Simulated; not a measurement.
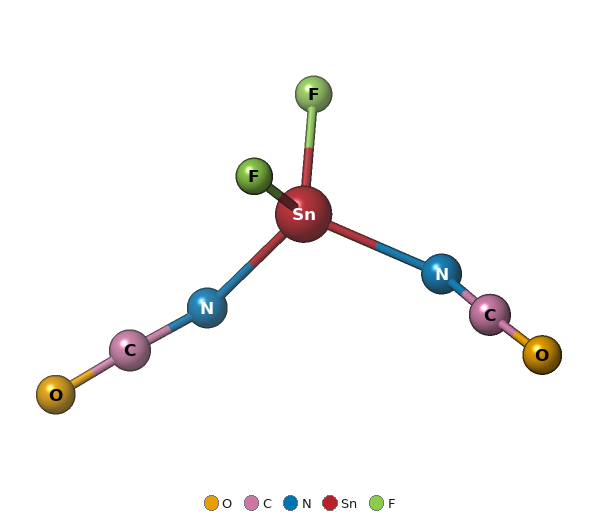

Computed geometry: PBE-D4/def2-SVP optimisation. No frequency run is at hand to confirm it as a minimum. Properties computed with RKS PBE-D4/def2-SVP, core potentials on Sn.

What is the dipole moment?

0.53 D.

Give the dispersion correction at this level.

−24.7 kJ/mol.

A run of the calculation behind this (9 atoms in its input) needed 23 s on 8 threads of Arm Neoverse V2. The host was shared, so the time is rough. The program was a development build.
